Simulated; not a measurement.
Single-point calculation, with input and output: AlCo

AlCo (slab, 6 atoms in the cell), computed with DFT, PBE, all-electron datasets made for the crystal.

The run did not end well.

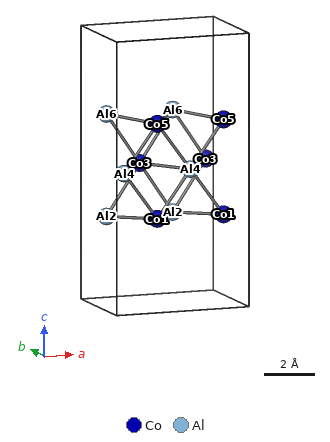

Fig. 1: The structure as given in the input (ball-and-stick view of the 2 × 1 repeat of the cell, with the vacuum cut short, seen slightly off an axis; atoms are numbered from 1 in the order of the input).

The input:
```yaml
crystal:
  lattice:
    - [2.8528193273, 0.0, 0.0]
    - [0.0, 4.0344957836, 0.0]
    - [0.0, 0.0, 20.0345]
  atoms:
    - { symbol: Co, position: [0.75, 0.25, 0.4030533657] }
    - { symbol: Al, position: [0.25, 0.75, 0.3953038504] }
    - { symbol: Co, position: [0.75, 0.75, 0.4999999953] }
    - { symbol: Al, position: [0.25, 0.25, 0.5000000046] }
    - { symbol: Co, position: [0.75, 0.25, 0.5969466386] }
    - { symbol: Al, position: [0.25, 0.75, 0.6046961452] }
kpoints:
  mp_grid: { grid: [13, 9, 1] }
scf:
  occupations: { method: fermi_dirac, width: 0.1 }
  mixing: { algorithm: msr1, beta: 0.2, ndim: 2 }
hamiltonian:
  xc: pbe
  pseudopotentials: { kind: all_electron, datasets: crystal }
output:
  forces: true
  stress: true
  eigenvalues: true
efield:
  axis: 3
  amplitude: 0
  dipole_correction: true
magnetization:
  spin_polarized: true
```

Machine: 3 threads of Intel Xeon (Sapphire Rapids), 64 GiB of memory available, shared host.

Launch command:
```bash
dft run input.yaml --threads 3 --pin off --max-ram 9216MiB --backend cpu --events-out ev --progress --plain --runs-dir out
```

The program's output:
```
hamiltonian.pseudopotentials.datasets: crystal makes datasets for this crystal and solves the spheres of its atoms anew in each pass: cutoff 280.0 eV, the density's 1120.0 eV; recipe d1786abd00ea.33, for an error of 0.50 meV an atom under PBE, 3.0 meV for the cell; an energy difference from a run of another recipe may be off by several times the error for the cell, under r2SCAN by more, where some 0.1 meV an atom stays at smaller errors; Al in spheres of 1.101 Å, 11 of its electrons in bands; Co in spheres of 1.302 Å, 17 of its electrons in bands
band count auto-derived: 55 (N_el = 84.0; filled up to band 42; 51 by the electrons, moments and atoms)
Engine: dft, x86_64-unknown-linux-gnu
Pseudopotentials: kind: all_electron
Pseudopotential: Co, paw, valence charge 17, recommended cutoff 280 eV (normal), crystal/all_electron/pbe/scalar/gaussian/Co, Koelling and Harmon's equation, gaussian nucleus
Pseudopotential: Al, paw, valence charge 11, recommended cutoff 280 eV (normal), crystal/all_electron/pbe/scalar/gaussian/Al, Koelling and Harmon's equation, gaussian nucleus
Functional definition: PBE
  parameter kappa = 0.804
  parameter beta = 0.06672455060314922
  exchange = pbe_x(kappa = kappa, mu = beta*pi^2/3)
  correlation = pbe_c(beta = beta)
a search for the magnetic state begins, with frozen cores and fixed partial waves. It gives no result and prints no iterations
```

What the run reported:

- outcome: stopped at the time limit
- wall time: 2 min (CPU time 4.9 min)
- peak memory: 0.66 GiB

Settings chosen away from the usual ones: scf.mixing.algorithm = "msr1", scf.mixing.beta = 0.2, scf.mixing.ndim = 2, magnetization = {"spin_polarized": true}. The run was cut off by its time limit, so the output is incomplete. Warnings of the run: spin is on but no starting moments are given.
